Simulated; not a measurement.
**Geometry relaxation, with input and output: ICl (charge +1)**

ICl (iodine monochloride), charge +1, multiplicity 2, computed with wB97X-V/def2-TZVP, UKS, core potentials def2-TZVP.

The geometry was optimised with wB97X-V/def2-TZVP. Figures and captions count atoms from 1; the log counts them from 0 in places.

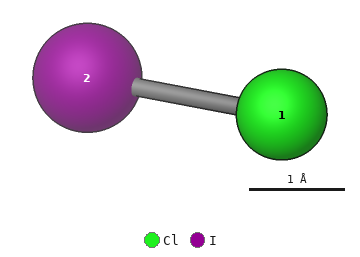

The structure as given in the input (ball-and-stick view, seen at a tilt; atoms are numbered from 1 in the order of the input). Bond lengths as drawn: Cl–I 2.31 Å.

The input:
```yaml
basis:
  gaussian:
    orbitals: def2-TZVP
crystal:
  periodic: [false, false, false]
  atoms:
    - {symbol: Cl, position_ang: [-0.000000, 0.000000, 0.000631]}
    - {symbol: I, position_ang: [0.000000, -0.000000, 2.305889]}
total_charge: 1
magnetization:
  spin_polarized: true
  initial_magnetization: 1
relax: {}
hamiltonian:
  xc: {name: wB97X-V}
```

Hardware: 1 thread of Intel Xeon @ 2.60GHz (Ice Lake), 24 GiB of memory available, shared host.

Run as:
```bash
dft run in.yaml --threads 1 --pin off --max-ram 3480MiB --events-out events.jsonl --progress --plain --runs-dir runs
```

What the program printed:
```
The last accepted step is kept in runs//last_step.txt (removed where the run ends without a failure and the disk answers)
Functional definition: wB97X-V
  name "wB97X-V"
  parameter omega = 0.3/bohr
  parameter cx = 0.167
  parameter cx1 = 0.603
  parameter cx2 = 1.194
  parameter css0 = 0.556
  parameter css1 = -0.257
  parameter cos0 = 1.219
  parameter cos1 = -1.850
  parameter b = 6.0
  parameter c = 0.01
  exchange = spin_sum(e_x_unif_sr(omega)*poly(b97_u_x, 1 - cx, cx1, cx2)) + cx*exact_x_sr(omega) + exact_x_lr(omega)
  correlation = spin_sum(e_c_pw_same_spin*poly(b97_u_same, css0, css1))
      + integral(e_c_pw_opposite_spin*poly(b97_u_opposite, cos0, cos1)) + vv10(b, c)
652 factors; their error is unknown
131 factors; integrals over basis functions are off by at most 1.3e-5 eV
mean field evaluation 1: about -20609.4057 eV, gradient 1.8e1 eV
mean field evaluation 2: about -20608.9637 eV, gradient 2.2e1 eV
mean field evaluation 4: about -20611.1613 eV, gradient 5.2e-1 eV
mean field evaluation 8: about -20611.3736 eV, gradient 3.8e-1 eV
mean field evaluation 16: about -20611.3741 eV, gradient 3.4e-4 eV
mean field -20611.37410801 eV, -757.4540275781 hartree, gradient 6.2e-5 eV, S^2 0.754525; 0 other end points of the search recorded, 0 dependent functions left out
the calculation of the forces begins
reference -20611.37410681 eV, -757.4540275341 hartree; 21, 20 occupied and 66, 67 virtual orbitals, 652 factors
relax step   1: F+E_penalty+E_count = -20611.37410801 eV  Δ(F+E_penalty+E_count) = +0.000e0 eV  max|allowed force component| = 1.717e0 eV/Å  Δτ_max = 0.0000 Å  (41 SCF iters, accepted)
these checks for a lower state are left out or cut short: starts, cluster_reference, orbital_swaps, neighbouring_geometries, increment
652 factors; their error is unknown
131 factors; integrals over basis functions are off by at most 1.2e-5 eV
mean field -20611.43930167 eV, -757.4564234009 hartree, gradient 2.3e-5 eV, S^2 0.754655; 0 other end points of the search recorded, 0 dependent functions left out
the calculation of the forces begins
reference -20611.43930052 eV, -757.4564233589 hartree; 21, 20 occupied and 66, 67 virtual orbitals, 652 factors
relax step   2: F+E_penalty+E_count = -20611.43930167 eV  Δ(F+E_penalty+E_count) = -6.519e-2 eV  max|allowed force component| = 1.004e0 eV/Å  Δτ_max = 0.0658 Å  (43 SCF iters, accepted)
these checks for a lower state are left out or cut short: starts, cluster_reference, orbital_swaps, neighbouring_geometries, increment
652 factors; their error is unknown
131 factors; integrals over basis functions are off by at most 1.2e-5 eV
mean field evaluation 32: about -20611.4585 eV, gradient 3.5e-1 eV
mean field -20611.45867033 eV, -757.4571351860 hartree, gradient 1.6e-5 eV, S^2 0.754624; 0 other end points of the search recorded, 0 dependent functions left out
the calculation of the forces begins
reference -20611.45866916 eV, -757.4571351432 hartree; 21, 20 occupied and 66, 67 virtual orbitals, 652 factors
relax step   3: F+E_penalty+E_count = -20611.45867033 eV  Δ(F+E_penalty+E_count) = -1.937e-2 eV  max|allowed force component| = 3.735e-2 eV/Å  Δτ_max = 0.0207 Å  (44 SCF iters, accepted)
these checks for a lower state are left out or cut short: starts, cluster_reference, orbital_swaps, neighbouring_geometries, increment
652 factors; their error is unknown
131 factors; integrals over basis functions are off by at most 1.2e-5 eV
mean field -20611.45870073 eV, -757.4571363032 hartree, gradient 1.8e-5 eV, S^2 0.754626; 0 other end points of the search recorded, 0 dependent functions left out
the calculation of the forces begins
reference -20611.45869956 eV, -757.4571362605 hartree; 21, 20 occupied and 66, 67 virtual orbitals, 652 factors
relax step   4: F+E_penalty+E_count = -20611.45870073 eV  Δ(F+E_penalty+E_count) = -3.040e-5 eV  max|allowed force component| = 1.791e-3 eV/Å  Δτ_max = 0.0008 Å  (44 SCF iters, accepted)
652 factors; their error is unknown
131 factors; integrals over basis functions are off by at most 1.2e-5 eV
mean field evaluation 64: about -20611.4587 eV, gradient 5.5e-3 eV
```

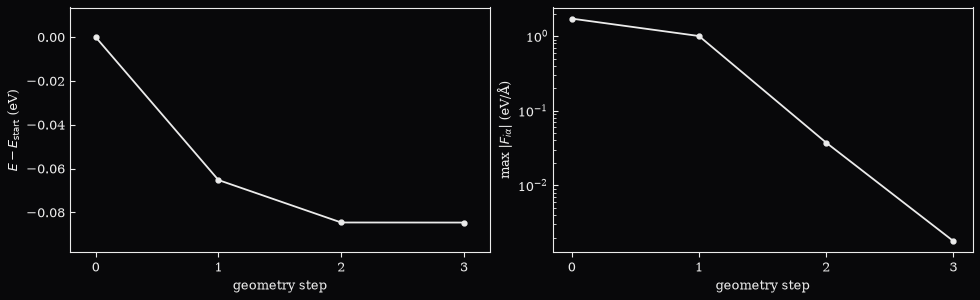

Progress of the relaxation, step by step (the first geometry is step 0 here and step 1 in the log).

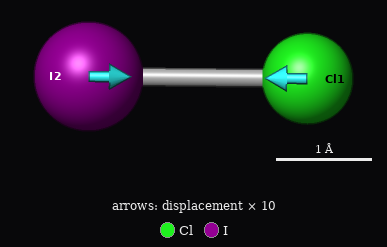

The starting structure with the displacements as teal arrows, magnified 10 times (ball-and-stick view, seen at a tilt). The two geometries are laid on each other by the best rigid fit. After 3 geometry steps the energy has fallen by 0.085 eV. The largest force component goes from 1.7 to 0.0018 eV/Å. The largest moves after the best rigid fit, 0.046 Å, are those of Cl1 and I2. By element the largest moves are I 0.046 Å, Cl 0.046 Å. Among the contacts that change: Cl1–I2 2.305 → 2.213 Å. (Atoms are counted from 1 in the order of the input.)

```
mean field -20611.45870073 eV, -757.4571363032 hartree, gradient 2.1e-5 eV, S^2 0.754626; 1 other end points of the search recorded, 0 dependent functions left out
the calculation of the forces begins
reference -20611.45869956 eV, -757.4571362605 hartree; 21, 20 occupied and 66, 67 virtual orbitals, 652 factors
Total energy: -20611.45869956 eV, -757.4571362605 hartree
Atom 0 at     0.000000     0.000000     0.046514 Å, force     0.000000     0.000000     0.001791 eV/Å
Atom 1 at    -0.000000    -0.000000     2.260006 Å, force    -0.000000     0.000000    -0.001791 eV/Å
Dipole moment:    -0.000000    -0.000000     0.104091 e Å
```

Trajectory as extended XYZ (Å, eV, eV/Å), 4 frames, from step=1 to step=4:
```
2
Properties=species:S:1:pos:R:3:forces:R:3 step=1 energy=-20611.37411
Cl    0.0000    0.0000    0.0006    0.0000   0.0000   1.7172
I     0.0000    0.0000    2.3059    0.0000   0.0000  -1.7172
2
Properties=species:S:1:pos:R:3:forces:R:3 step=2 energy=-20611.43930
Cl    0.0000    0.0000    0.0665    0.0000   0.0000  -1.0038
I     0.0000    0.0000    2.2400    0.0000   0.0000   1.0038
2
Properties=species:S:1:pos:R:3:forces:R:3 step=3 energy=-20611.45867
Cl    0.0000    0.0000    0.0457    0.0000   0.0000   0.0374
I     0.0000    0.0000    2.2608    0.0000   0.0000  -0.0374
2
Properties=species:S:1:pos:R:3:forces:R:3 step=4 energy=-20611.45870
Cl    0.0000    0.0000    0.0465    0.0000   0.0000   0.0018
I     0.0000    0.0000    2.2600    0.0000   0.0000  -0.0018
```

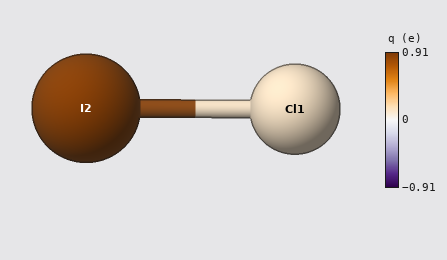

Mulliken charges, as the colour of each atom (ball-and-stick view, seen on its broad side; atoms are numbered from 1 in the order of the input). By element: Cl +0.13 and I +0.87 e.

Key numbers:

| quantity | value |
| --- | --- |
| outcome | converged |
| total energy | −757.457136 hartree |
| basis functions | 87 |
| largest force | 0.002 eV/Å |
| ⟨S²⟩ | 0.755 |
| SCF solution under orbital rotations | stable |
| wall time | 32 s |
| peak memory | 0.26 GiB |
